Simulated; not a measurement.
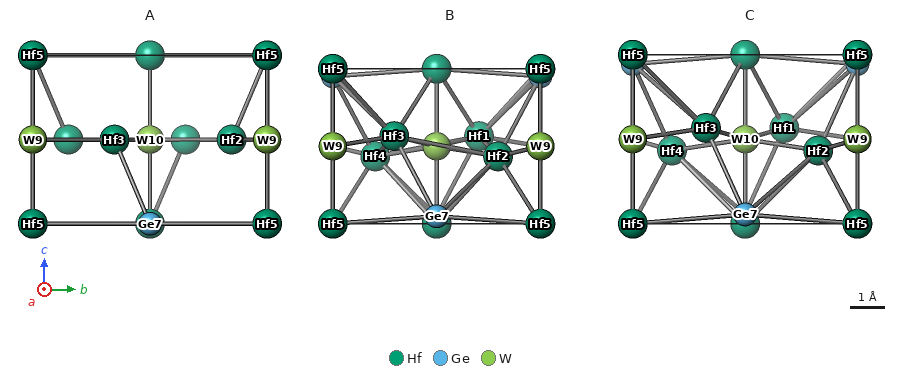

3 geometries from one relaxation of crystalline Hf3GeW (a generated structure, set up in P-42_1m) (coarse preliminary run), in shuffled order. Style: ball-and-stick. Shown: the cell of the calculation, along the a axis.

Method: DFT PBE, scalar-relativistic, plane waves, PAW. Settings: plane-wave cutoff 420 eV; k-point mesh 4 × 4 × 4; occupations gaussian; smearing width 0.1 eV; no spin polarisation; cell and atoms relaxed; force threshold 0.04 eV/Å; at most 70 steps.

> Put them in the order of the run, from the start to the converged end.

B, C, A. They are steps 0, 2, 9, at +1383 meV per atom, +163 meV per atom relative to the last. The energy falls by 1383 meV per atom in 7 accepted moves (9 points after the start). The largest force component goes from 2.1 to 0.0072 eV/Å. Pressure: 65.64 GPa at the start and 0.05 GPa at the end. The SCF was repeated twice at an unchanged geometry on a basis and grid sized afresh for the cell, which shifted the energy by 9.9 meV per atom at most. The largest moves relative to the cell, 0.61 Å, are those of Hf atoms. By element the largest moves are Hf 0.61 Å, Ge 0.24 Å. W stays in place. The drawn cell changes as follows: a = b 6.124 → 6.913 Å (+12.9 %), c 4.571 → 4.969 Å (+8.7 %); the volume changes by +38.5 %. Near-neighbour distances that change, for instance: Ge–Hf 3.113 → 4.216 Å, Hf–Hf 2.965 → 3.616 Å, Hf–Hf 3.535 → 2.964 Å, Hf–Hf 3.170 → 3.715 Å. Bonds break: Ge–Hf (3.11 → 4.22 Å). Bond angles that change, for instance: W–Hf–W 154.1° → 137.0°, Hf–W–Hf 164.5° → 180.0°, Ge–Hf–Ge 104.5° → 118.4°. The space group (tolerance 0.01 Å) goes from P-42_1m (No. 113) to P4/mbm (No. 127).

Time and hardware: the PBE cell relaxation behind this (10 atoms in its input) took 21 min of wall time on one thread of Arm Neoverse N1, with a peak memory of 0.76 GiB. Command: `dft run input.yaml --threads 1 --pin off --max-ram 2560MiB --backend cpu --events-out ev --progress --plain --runs-dir out`. The host was shared, and the program was a development build.
